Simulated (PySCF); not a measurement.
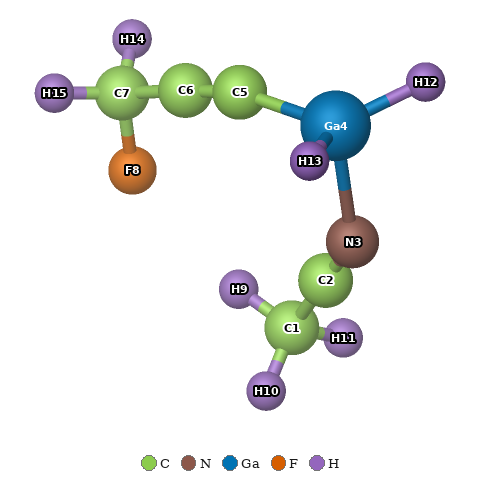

The molecule: C₅H₇FGaN, SMILES CC#[N+][GaH2-][C]#CCF, singlet.

GIAO shifts, PBE0/pcSseg-1 in PySCF 2.14.0, at a GFN2-xTB geometry (no frequency check), against NH₃ for ¹⁵N, TMS for ¹H and TMS for ¹³C computed at the same level (¹⁵N: a single molecule, while the usual scales start at liquid NH₃ or nitromethane; multiply bonded nitrogen can come out tens of ppm too deshielded). Gas phase, fully decoupled, line heights follow the number of nuclei, widths are arbitrary (no quadrupolar broadening); values of one conformer, averaged over methyl-type rotors and exact or near symmetry.

> How many ¹⁵N lines appear, and where?

1 signal.


```csv
δ (ppm),nuclei,atoms
247.9,1,N3
```

> Predict the ¹H spectrum.

3 signals.


```csv
δ (ppm),nuclei,atoms
5.38,2,"H14, H15"
4.23,2,"H12, H13"
2.37,3,"H9, H10, H11"
```

> Predict the ¹³C spectrum.

5 signals.


```csv
δ (ppm),nuclei,atoms
134.9,1,C2
119.5,1,C5
105.4,1,C6
76.8,1,C7
1.6,1,C1
```

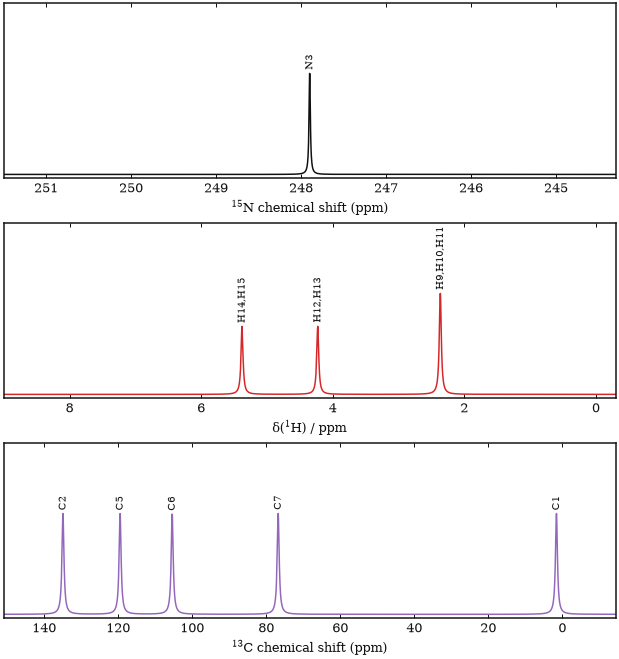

Caveats: the tight-binding geometry is rougher than a DFT one and adds to the error; relativity, spin-orbit coupling included, is left out, which matters for Ga nuclei and their neighbours.

The PBE0/pcSseg-1 NMR shielding run behind this (15 atoms in its input) took 34 s of wall time on one thread of AMD EPYC 7B13, with a peak memory of 0.92 GiB. The host was shared with other jobs.
